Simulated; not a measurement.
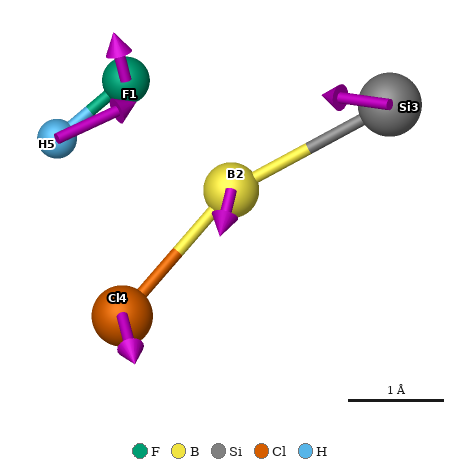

This is a relaxation of BSiHClF. The starting structure is drawn; purple arrows show the displacements, at their true length. The two geometries are superimposed by the best rigid fit.

A ball-and-stick model, seen at a tilt.

Level of theory: RKS PBE0-D4/def2-TZVP. Set-up: force threshold 0.005 eV/Å; at most 200 steps.

**What did the optimiser do to the structure, and how much energy did it gain?**

The atom that moves furthest after the best rigid fit is H5 (0.98 Å). By element the largest moves are H 0.98 Å, Si 0.88 Å, Cl 0.71 Å, F 0.55 Å, B 0.54 Å. Some distances before and after: F1–B2 1.933 → 2.676 Å, F1–Si3 3.076 → 2.377 Å, B2–Cl4 1.765 → 1.688 Å, B2–Si3 1.909 → 1.898 Å. Among the angles between lasting bonds that change: Si3–B2–Cl4 155.3° → 176.8°. Over 23 accepted moves (25 points after the start) the energy falls by 33.6 kJ/mol. Largest force component: 0.7 eV/Å at the start, 0.0049 eV/Å at the end. The line search rejected the trial steps at points 11, 20 of the run, counted from 0.

Run time: the PBE0-D4/def2-TZVP run behind this (5 atoms in its input) took 2.1 min of wall time on 2 threads of Arm Neoverse N1. The command was `dft run in.yaml --threads 2 --pin off --events-out ev --progress --plain --max-ram 4352MiB`. The host was shared with other jobs. The program was a development build.
